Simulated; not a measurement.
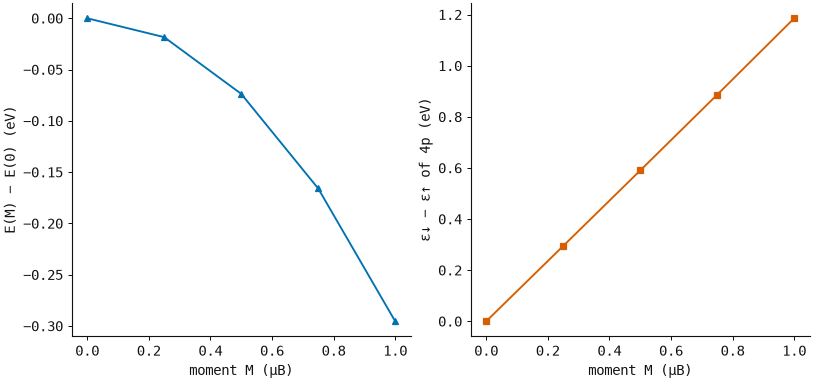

For As²⁺ in [Ar] 3d10 4s2 4p1, the spin moment of the 4p shell is fixed at a series of values. Computed with the in-house radial solver: scalar-relativistic Kohn-Sham, PBE, spin-polarised, spherical densities, finite nucleus. The plot shows the energy and the exchange splitting.

### Describe both curves.

The energy falls with the moment, to −0.295 eV at M = 1 μB, the largest moment run; with one electron or hole in the shell the exact energy would hardly depend on M, so most of the fall is the functional's fractional-spin error. A fit E = −I M²/4 gives an exchange integral I of about 1.2 eV, and the exchange splitting grows nearly in proportion to M, to 1.19 eV (1.2 eV per μB).

Cost: 5 timed runs behind this took 0.23 to 0.25 s of wall time each (median 0.23 s), on one thread (processor not recorded).
